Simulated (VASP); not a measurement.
# Initial- and final-state core-level shifts of FeC17, part 4 of 4

Wanted: the chemical shifts that photoemission would resolve in FeC17.

VASP 6.6.1, plane waves and PAW; the level of theory is named at each step.

Still holding for the runs below: This run allows spin, but its moments start at zero, where symmetry between the spins tends to hold them, although Fe can carry a moment.

So far. Step 2 (Relaxation): At PBEsol, with these data sets, the largest force is down to 0.049 eV/Å.

### 4. Core hole, atom C11

This step: final-state core hole with the electron kept at the Fermi level, PBEsol, zero-moment start; plane waves and PAW (C, Fe, C) (VASP 6.6.1).

System of this step: FeC17. The cell holds 18 atoms: 17 C and 1 Fe. Its edges and angles: a = 7.401 Å, b = 7.401 Å, c = 14.635 Å, α = 90.0°, β = 90.0°, γ = 120.0°. It derives from C. In the sheet, Fe replaces an atom. Vacuum lies along c.

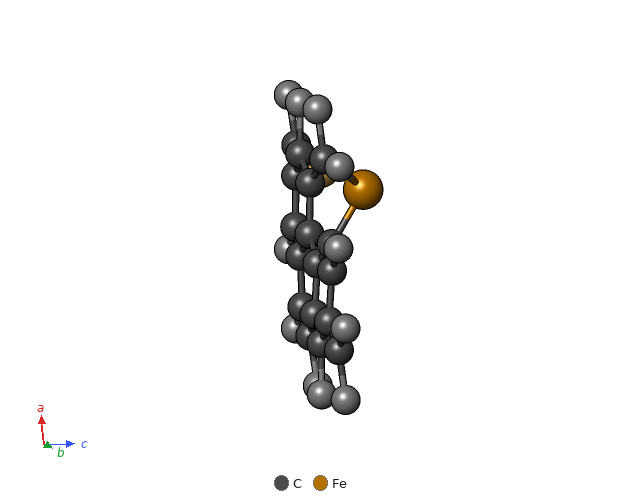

The cell of this step (carbon dark grey, iron orange). Some periodic images of atoms are drawn too.

A core electron of C11 (1s) is moved to the Fermi level; this atom comes first in POSCAR as a species of its own.

Contents of INCAR:

```
SYSTEM = FeC17
PREC = Normal
ENCUT = 400
EDIFF = 1E-05
NELM = 120
ISMEAR = 0
SIGMA = 0.1
LREAL = Auto
ALGO = Fast
GGA = PS
NBANDS = 65
ISPIN = 2
MAGMOM = 0 0 0 0 0 0 0 0 0 0 0 0 0 0 0 0 0 0
LASPH = .TRUE.
LMAXMIX = 4
LWAVE = .FALSE.
LCHARG = .FALSE.
NCORE = 8
ICORELEVEL = 2
CLNT = 1
CLN = 1
CLL = 0
CLZ = 1
ISIF = 0
```

Contents of POSCAR:

```
FeC17
1.0
    7.4010000000      0.0000000000      0.0000000000
   -3.7005000000      6.4094540134      0.0000000000
    0.0000000000      0.0000000000     14.6346472873
C Fe C
1 1 16
Direct
    0.2213822829      0.4436493340      0.4729825883
    0.7770303874      0.8878330653      0.5526151297
    0.2218599574      0.1101242649      0.4770815471
    0.2211383851      0.7761138173      0.4729073631
    0.4415902104      0.8876567355      0.4786711521
    0.8943966974      0.1226189135      0.4922180168
    0.1121007156      0.8876028040      0.4784010631
    0.7770008788      0.2230784578      0.4786333773
    0.7769706247      0.5524956176      0.4783195577
    0.5423088305      0.7704582574      0.4921321316
    0.4435987946      0.2209988923      0.4731842161
    0.1103351796      0.5543796120      0.4723085360
    0.4418077550      0.5525911344      0.4783876258
    0.5544768051      0.4427634972      0.4768573750
    0.8884758651      0.4435494995      0.4728540630
    0.8941823940      0.7703737003      0.4920585971
    0.1122953099      0.2231106131      0.4784876720
    0.5544906004      0.1101692268      0.4771637232
```

Contents of KPOINTS:

```
Automatic mesh
0
Gamma
3 3 1
0 0 0
```

The projector-augmented-wave data sets are C, Fe and C (PBE family, release 64).

Run with:

```sh
$ mpirun -np 8 vasp_std
```

The program printed:

```text
[banner, memory and clock lines left out]
running    8 mpi-ranks, on    1 nodes
 distrk:  each k-point on    8 cores,    1 groups
 distr:  one band on    8 cores,    1 groups

 POSCAR found type information on POSCAR C FeC
 POSCAR found :  3 types and      18 ions
 [... a notice as in an earlier step ...]

 [... a notice as in an earlier step ...]

 LDA part: xc-table for (Slater+PW92), standard interpolation
 POSCAR, INCAR and KPOINTS ok, starting setup
 FFT: planning ... GRIDC
 FFT: planning ... GRID_SOFT
 FFT: planning ... GRID
 WAVECAR not read
 entering main loop
       N       E                     dE             d eps       ncg     rms          rms(c)
DAV:   1     0.542106655181E+03    0.54211E+03   -0.25602E+04  1348   0.746E+02
DAV:   2    -0.136474927419E+03   -0.67858E+03   -0.62035E+03  1861   0.228E+02
DAV:   3    -0.247620583166E+03   -0.11115E+03   -0.10852E+03  1784   0.983E+01
DAV:   4    -0.252753477124E+03   -0.51329E+01   -0.50977E+01  1965   0.298E+01
DAV:   5    -0.252845851638E+03   -0.92375E-01   -0.91967E-01  1816   0.304E+00    0.508E+01
RMM:   6    -0.310866936720E+03   -0.58021E+02   -0.36516E+02  2011   0.959E+01    0.178E+02
RMM:   7    -0.293225200091E+03    0.17642E+02   -0.38674E+01  1791   0.272E+01    0.110E+02
RMM:   8    -0.224712311964E+03    0.68513E+02   -0.57466E+01  1765   0.301E+01    0.106E+01
RMM:   9    -0.223377857741E+03    0.13345E+01   -0.64796E+00  1702   0.117E+01    0.638E+00
RMM:  10    -0.223055404268E+03    0.32245E+00   -0.24793E+00  1840   0.492E+00    0.385E+00
RMM:  11    -0.223004736330E+03    0.50668E-01   -0.94027E-01  1914   0.332E+00    0.247E+00
RMM:  12    -0.223016512270E+03   -0.11776E-01   -0.14007E-01  1781   0.165E+00    0.235E+00
RMM:  13    -0.223014090855E+03    0.24214E-02   -0.48989E-02  1823   0.539E-01    0.242E+00
RMM:  14    -0.222983495596E+03    0.30595E-01   -0.17143E-02  1764   0.562E-01    0.253E+00
RMM:  15    -0.222980501119E+03    0.29945E-02   -0.52485E-02  1855   0.798E-01    0.202E+00
RMM:  16    -0.222957196390E+03    0.23305E-01   -0.17148E-02  1823   0.544E-01    0.111E+00
RMM:  17    -0.222978430034E+03   -0.21234E-01   -0.61951E-03  1870   0.310E-01    0.718E-01
RMM:  18    -0.222977447089E+03    0.98295E-03   -0.35861E-03  1844   0.211E-01    0.713E-01
RMM:  19    -0.222976995383E+03    0.45171E-03   -0.54526E-03  1877   0.199E-01    0.473E-01
RMM:  20    -0.222976444950E+03    0.55043E-03   -0.31315E-03  1870   0.176E-01    0.341E-01
RMM:  21    -0.222977096795E+03   -0.65184E-03   -0.15461E-03  1892   0.118E-01    0.226E-01
RMM:  22    -0.222978407035E+03   -0.13102E-02   -0.51618E-04  1816   0.827E-02    0.140E-01
RMM:  23    -0.222980877105E+03   -0.24701E-02   -0.35973E-04  1797   0.473E-02    0.777E-02
RMM:  24    -0.222982699974E+03   -0.18229E-02   -0.23623E-04  1687   0.337E-02    0.470E-02
RMM:  25    -0.222983567782E+03   -0.86781E-03   -0.88476E-05  1599   0.204E-02    0.307E-02
RMM:  26    -0.222983975987E+03   -0.40821E-03   -0.42553E-05  1581   0.183E-02    0.162E-02
RMM:  27    -0.222984105598E+03   -0.12961E-03   -0.15633E-05  1468   0.103E-02    0.233E-02
RMM:  28    -0.222984169839E+03   -0.64240E-04   -0.76952E-06  1405   0.925E-03    0.107E-02
RMM:  29    -0.222984229894E+03   -0.60056E-04   -0.58648E-06  1368   0.652E-03    0.837E-03
RMM:  30    -0.222984241521E+03   -0.11627E-04   -0.15927E-06  1197   0.478E-03    0.552E-03
RMM:  31    -0.222984246647E+03   -0.51264E-05   -0.70864E-07  1110   0.298E-03
   1 F= -.22298425E+03 E0= -.22296186E+03  d E =-.447809E-01  mag=     0.0001
```

Elapsed: 27 s, on 8 MPI ranks of Intel Xeon 6975P-C (Granite Rapids), shared host; peak memory 1.2 GiB; 3.4 min of CPU time.

Parts of OUTCAR (step 4):

```text
The static configuration has the point symmetry C_1 .

 Found      5 irreducible k-points:

   NELECT =      77.0000    total number of electrons

 the core state eigenenergies are
   1-  1s   -316.9417
   2-  1s  -6992.9365  2s   -814.1525  2p   -692.8862  3s    -88.2775  3p    -54.4352

   3-  1s   -268.1931
   4-  1s   -268.1615
   5-  1s   -267.9915
   6-  1s   -267.6619
   7-  1s   -267.9133
   8-  1s   -267.9920
   9-  1s   -267.9113
  10-  1s   -267.6620
  11-  1s   -268.1435
  12-  1s   -269.0894
  13-  1s   -269.0205
  14-  1s   -268.1908
  15-  1s   -268.1638
  16-  1s   -267.5691
  17-  1s   -269.0230
  18-  1s   -267.9079

 E-fermi :  -1.6068

 spin component 1
 k-point     1 :       0.0000    0.0000    0.0000
  band No.  band energies     occupation
    ...
     35      -3.2765      1.00000
     36      -2.9640      1.00000
     37      -2.3326      1.00000
     38      -2.0448      1.00000
     39      -1.6801      0.85025
     40      -1.2228      0.00000
     41      -0.6423      0.00000
     42       0.5178      0.00000
     43       0.6547      0.00000
     44       0.9963      0.00000
    ...

 k-point     2 :       0.3333    0.0000    0.0000
  band No.  band energies     occupation
    ...
     34      -4.5837      1.00000
     35      -4.0251      1.00000
     36      -3.5711      1.00000
     37      -2.3688      1.00000
     38      -2.1813      1.00000
     39      -1.5578      0.24407
     40      -0.8081      0.00000
     41      -0.1447      0.00000
     42       0.1952      0.00000
     43       0.3944      0.00000
    ...

 k-point     3 :       0.0000    0.3333    0.0000
  band No.  band energies     occupation
    ...
     34      -4.5845      1.00000
     35      -4.0239      1.00000
     36      -3.5711      1.00000
     37      -2.3689      1.00000
     38      -2.1822      1.00000
     39      -1.5581      0.24578
     40      -0.8073      0.00000
     41      -0.1474      0.00000
     42       0.1945      0.00000
     43       0.3974      0.00000
    ...

 k-point     4 :      -0.3333    0.3333    0.0000
  band No.  band energies     occupation
    ...
     35      -3.8989      1.00000
     36      -3.7445      1.00000
     37      -2.3469      1.00000
     38      -2.1881      1.00000
     39      -1.6655      0.79684
     40      -0.5223      0.00000
     41      -0.1964      0.00000
     42       0.1274      0.00000
     43       0.4156      0.00000
     44       0.5711      0.00000
    ...

 POSITION                                       TOTAL-FORCE (eV/Angst)
 -----------------------------------------------------------------------------------
     -0.00327      2.84355      6.92193         0.191418     -0.156018     -0.057092
      2.46538      5.69053      8.08733         0.150621     -0.098006      0.034610
      1.23447      0.70584      6.98192         0.025649      0.477873     -0.151616
     -1.23536      4.97447      6.92083         0.377357     -0.032357     -0.009702
     -0.01656      5.68940      7.00518         0.067938     -0.028254     -0.082435
      6.16568      0.78592      7.20344         0.111025      0.338416     -0.032621
     -2.45492      5.68905      7.00123        -0.309350     -0.238710      0.054882
      4.92508      1.42981      7.00463         0.048353     -0.031407     -0.076066
      3.70585      3.54120      7.00004         0.043679      0.396602      0.045722
      1.16255      4.93822      7.20218        -0.237671     -0.253699     -0.020996
      2.46527      1.41648      6.92488         0.112132     -0.060148      0.126593
     -1.23489      3.55327      6.91207         0.451967     -0.261708      0.074458
      1.22496      3.54181      7.00103        -0.598826     -0.078766      0.161006
      2.46524      2.83787      6.97864        -0.392912     -0.262484     -0.121146
      4.93425      2.84291      6.92005         0.258811     -0.315151     -0.009327
      3.76708      4.93767      7.20110         0.072140     -0.026430     -0.026700
      0.00548      1.43002      7.00250        -0.229088      0.557623      0.166825
      3.69610      0.70612      6.98312        -0.143244      0.072622     -0.076394
 -----------------------------------------------------------------------------------
    total drift:                               -0.008403     -0.014504     -0.035916

  FREE ENERGIE OF THE ION-ELECTRON SYSTEM (eV)
  ---------------------------------------------------
  free  energy   TOTEN  =      -222.9842466474 eV

  energy  without entropy=     -222.9394656998  energy(sigma->0) =     -222.96185617

[... 7 parts as in an earlier step ...]

[... 7 further parts left out ...]
```

Numbers from this step:

```yaml
free_energy_toten: -222.9842 eV
energy_at_zero_smearing: -222.9619 eV
fermi_energy: -1.607 eV
```

This is the reference for holes on C.

### 5. Core hole, atom C13

The same hole on the next atom.

INCAR is that of step 4.

Edit POSCAR of step 4 so:

```diff
@@ -8,3 +8,3 @@
 Direct
-    0.2213822829      0.4436493340      0.4729825883
+    0.4418077550      0.5525911344      0.4783876258
     0.7770303874      0.8878330653      0.5526151297
@@ -19,4 +19,4 @@
     0.4435987946      0.2209988923      0.4731842161
+    0.2213822829      0.4436493340      0.4729825883
     0.1103351796      0.5543796120      0.4723085360
-    0.4418077550      0.5525911344      0.4783876258
     0.5544768051      0.4427634972      0.4768573750
```

KPOINTS is that of step 4.

Run with:

```sh
$ mpirun -np 8 vasp_std
```

The program printed:

```text
[... set-up lines as in an earlier step ...]
 entering main loop
       N       E                     dE             d eps       ncg     rms          rms(c)
DAV:   1     0.547454949176E+03    0.54745E+03   -0.25535E+04  1332   0.746E+02
DAV:   2    -0.135123894275E+03   -0.68258E+03   -0.62285E+03  1859   0.228E+02
DAV:   3    -0.247521545355E+03   -0.11240E+03   -0.10978E+03  1784   0.988E+01
DAV:   4    -0.252795679262E+03   -0.52741E+01   -0.52343E+01  1944   0.303E+01
[...]
RMM:  29    -0.223292799460E+03   -0.32911E-04   -0.28285E-06  1238   0.508E-03    0.723E-03
RMM:  30    -0.223292815586E+03   -0.16126E-04   -0.15072E-06  1226   0.392E-03    0.556E-03
RMM:  31    -0.223292820002E+03   -0.44155E-05   -0.51637E-07  1141   0.296E-03
   1 F= -.22329282E+03 E0= -.22328973E+03  d E =-.618890E-02  mag=     0.9986
```

It took 27 s on 8 MPI ranks; peak memory 1.2 GiB.

Parts of OUTCAR (step 5):

```text
 POSITION                                       TOTAL-FORCE (eV/Angst)
 -----------------------------------------------------------------------------------
      1.22496      3.54181      7.00103        -0.491884     -0.062207     -0.188520
      2.46538      5.69053      8.08733         0.091792      0.039013      0.076988
      1.23447      0.70584      6.98192         0.156529     -0.178912     -0.125369
     -1.23536      4.97447      6.92083         0.011392      0.337806      0.036686
     -0.01656      5.68940      7.00518        -0.136349     -0.497710     -0.170918
      6.16568      0.78592      7.20344        -0.129845      0.253899     -0.227768
     -2.45492      5.68905      7.00123         0.081298      0.156183      0.052654
      4.92508      1.42981      7.00463         0.028001      0.089742      0.002705
      3.70585      3.54120      7.00004        -0.673541      0.185427     -0.010676
      1.16255      4.93822      7.20218         0.496605     -0.668158      0.240022
      2.46527      1.41648      6.92488        -0.314475      0.194919      0.209088
     -0.00327      2.84355      6.92193         0.344534     -0.054734      0.107299
     -1.23489      3.55327      6.91207         0.480631      0.065192      0.044642
      2.46524      2.83787      6.97864        -0.145913      0.161413     -0.133143
[...]
-----------------------------------------------------------------------------------
    total drift:                               -0.006764     -0.015395     -0.047834

  FREE ENERGIE OF THE ION-ELECTRON SYSTEM (eV)
  ---------------------------------------------------
  free  energy   TOTEN  =      -223.2928200017 eV

  energy  without entropy=     -223.2866311050  energy(sigma->0) =     -223.28972555

[... 2 parts as in an earlier step ...]

[... 1 further part left out ...]
[key lines of the parts left out:]
E-fermi :  -1.5174
```

Against the hole on C11 the energy differs by -0.33 eV.

### 6. Core hole, atom C16

The same hole on the next atom.

INCAR is that of step 5.

Edit POSCAR of step 5 so:

```diff
@@ -8,3 +8,3 @@
 Direct
-    0.4418077550      0.5525911344      0.4783876258
+    0.8941823940      0.7703737003      0.4920585971
     0.7770303874      0.8878330653      0.5526151297
@@ -21,5 +21,5 @@
     0.1103351796      0.5543796120      0.4723085360
+    0.4418077550      0.5525911344      0.4783876258
     0.5544768051      0.4427634972      0.4768573750
     0.8884758651      0.4435494995      0.4728540630
-    0.8941823940      0.7703737003      0.4920585971
     0.1122953099      0.2231106131      0.4784876720
```

KPOINTS is that of step 5.

Run with:

```sh
$ mpirun -np 8 vasp_std
```

The program printed:

```text
[... set-up lines as in an earlier step ...]
 entering main loop
       N       E                     dE             d eps       ncg     rms          rms(c)
DAV:   1     0.541135668977E+03    0.54114E+03   -0.25593E+04  1348   0.746E+02
DAV:   2    -0.139196599438E+03   -0.68033E+03   -0.61293E+03  1844   0.228E+02
DAV:   3    -0.250823764552E+03   -0.11163E+03   -0.10905E+03  1712   0.985E+01
DAV:   4    -0.256068885843E+03   -0.52451E+01   -0.52054E+01  1920   0.301E+01
[...]
RMM:  29    -0.223797691668E+03   -0.44558E-04   -0.40446E-06  1256   0.581E-03    0.105E-02
RMM:  30    -0.223797706364E+03   -0.14696E-04   -0.19417E-06  1224   0.459E-03    0.734E-03
RMM:  31    -0.223797713173E+03   -0.68092E-05   -0.74008E-07  1129   0.322E-03
   1 F= -.22379771E+03 E0= -.22377514E+03  d E =-.451459E-01  mag=     0.0000
```

Elapsed: 26 s, on 8 MPI ranks; peak memory 1.2 GiB; 3.4 min of CPU time.

From OUTCAR (step 6):

```text
 POSITION                                       TOTAL-FORCE (eV/Angst)
 -----------------------------------------------------------------------------------
      3.76708      4.93767      7.20110         1.422210     -0.805850     -0.414253
      2.46538      5.69053      8.08733        -0.189944      0.099055     -0.086667
      1.23447      0.70584      6.98192        -0.202988     -0.279537     -0.030149
     -1.23536      4.97447      6.92083        -0.206948      0.025459      0.047707
     -0.01656      5.68940      7.00518        -0.017783      0.104281      0.028353
      6.16568      0.78592      7.20344         0.030955      0.382421     -0.041737
     -2.45492      5.68905      7.00123        -0.694889     -0.810673      0.126053
      4.92508      1.42981      7.00463        -0.109105     -0.023085      0.034094
      3.70585      3.54120      7.00004         0.346312      1.016957      0.119762
      1.16255      4.93822      7.20218        -0.317718     -0.207485     -0.030530
      2.46527      1.41648      6.92488         0.216781     -0.121103      0.172216
     -0.00327      2.84355      6.92193         0.023912     -0.058727     -0.069610
     -1.23489      3.55327      6.91207        -0.052878      0.025239      0.077689
      1.22496      3.54181      7.00103        -0.029243      0.281119      0.036962
[...]
-----------------------------------------------------------------------------------
    total drift:                               -0.007527     -0.014673     -0.044575

  FREE ENERGIE OF THE ION-ELECTRON SYSTEM (eV)
  ---------------------------------------------------
  free  energy   TOTEN  =      -223.7977131733 eV

  energy  without entropy=     -223.7525673122  energy(sigma->0) =     -223.77514024

[... 2 parts as in an earlier step ...]

[... 1 further part left out ...]
[key lines of the parts left out:]
E-fermi :  -1.8604
```

Against the hole on C11 the energy differs by -0.81 eV.

### 7. Summary

This step: core-level shifts, PBEsol; plane waves and PAW (VASP 6.6.1).

This step runs nothing: it gathers the runs above.

A positive shift is a higher binding energy. Cost is wall time times ranks on a shared host. Core-level shifts:

```tsv
atom	region	shell	Kohn-Sham level below the Fermi level (eV)	initial-state shift (eV)	final-state shift (eV)	shifts are from	cost (core minutes)
C11	far	1s	266.1	0	0	C11	3.6
C13	next shell	1s	266	-0.0896	-0.3279	C11	3.6
C16	centre	1s	265.9	-0.1921	-0.8133	C11	3.47
```

### 8. Summary of results

```
C13 1s (next shell), from C11 : initial state -0.09 eV, final state -0.33 eV
C16 1s (centre), from C11     : initial state -0.19 eV, final state -0.81 eV
```

What this shows: Against C11, C13 is shifted by -0.09 eV in the initial state and by -0.33 eV with the hole; against C11, C16 is shifted by -0.19 eV in the initial state and by -0.81 eV with the hole (energies extrapolated to zero smearing). Only these atoms were given a hole, so other sites aren't ranked. The difference of the two pictures holds the screening of the hole, but also the cell's limits: holes repeat 7.4 Å apart, and the electron from the core stays in the cell, where it moves the Fermi energy by -0.07 to +0.27 eV, as much as the shifts themselves, so their sizes and signs aren't settled. Cell size, mesh and smearing weren't varied between the hole runs, and no dipole correction was applied to the slab. The other core electrons are frozen, spin-orbit splitting and multiplets are absent, and only shifts between atoms of one element are meaningful. Not tabulated here, as repeats of values shown or as unfit to read for their mesh, reference level or band range: gaps (core hole, initial state, relaxation); core levels (core hole).

[Lines on the potential files, build, host, timing and source positions are cut from VASP's logs without a mark.]

[Logs are printed without paths, hosts, clocks, repeated set-up lines and the standing remarks that a program may print on its own settings, such as how far it seeks lower states.]

[Hosts, paths, dates, database ids (printed as entryN), source tags and the programs' standing remarks are cut or masked in the printed files.]
